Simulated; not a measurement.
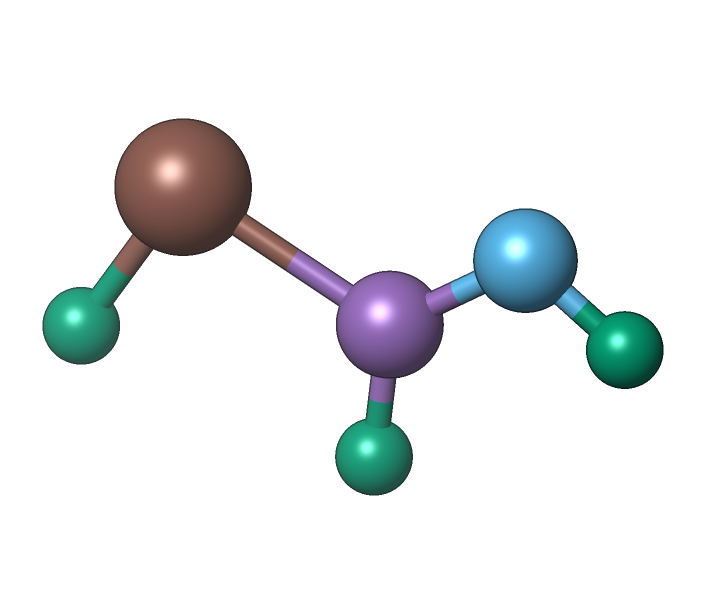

Rendered structure (ball-and-stick style). Colours: nitrogen blue, carbon purple, selenium brown, hydrogen teal.

The computed structure is the end point of a PBE-D4/def2-SVP optimisation. No frequency run is at hand to confirm it as a minimum.

Q: Count the atoms of each element.

A: CH3NSe, 6 atoms: 1 carbon, 3 hydrogen, 1 nitrogen and 1 selenium.

Q: How many bonds of each kind are drawn?

A: 1 C–N, 1 C–Se, 1 N–H, 1 C–H, 1 Se–H. Sticks follow a distance rule.

Q: How many sets of symmetry-equivalent atoms are there?

A: 6: 1 N, 1 C, 1 Se, 1 H, 1 H, 1 H.

Timing: the calculation behind this (6 atoms in its input) needed 17 s on 2 threads of Arm Neoverse N1. The host was shared, so the time is rough. The program was a development build.
